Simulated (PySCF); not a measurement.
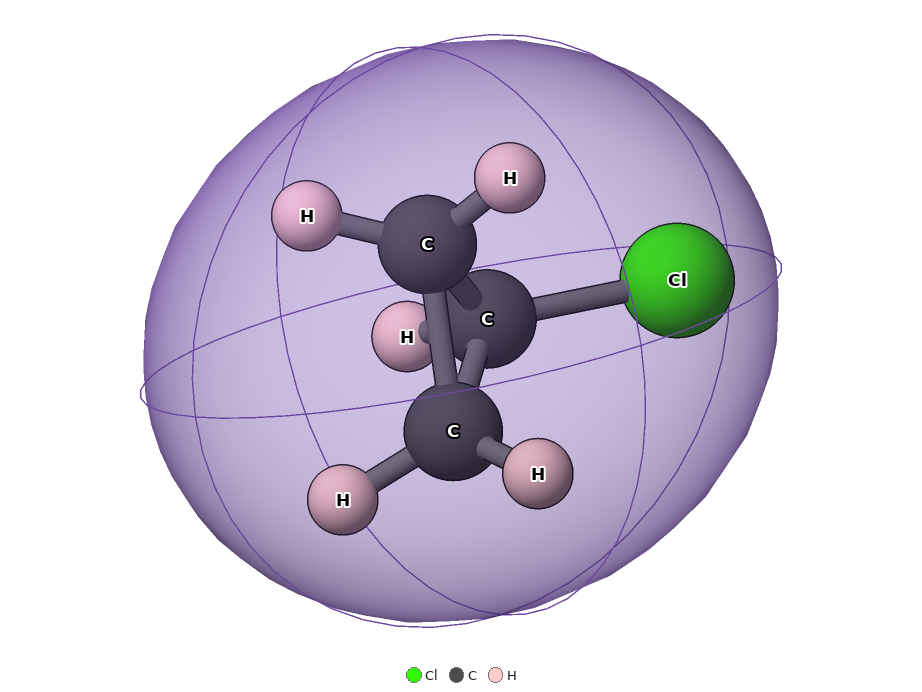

The ellipsoid shows the static dipole polarisability: its half-axes are proportional to the principal values. Geometry: a frame of a GFN2-xTB molecular-dynamics simulation, not a minimum. Method: PBE0/def2-SVPD (PySCF 2.14.0).

How large and how anisotropic is the polarisability?

Answer. Principal values 42.7, 46.7, 58.5 bohr³; mean 49.3 bohr³ (7.31 Å³); anisotropy 14.2 bohr³, so the longest axis is 1.37 times the shortest.

Run time: the TDDFT PBE0/def2-SVPD run behind this (9 atoms in its input) needed 15 s on one thread (processor not recorded).
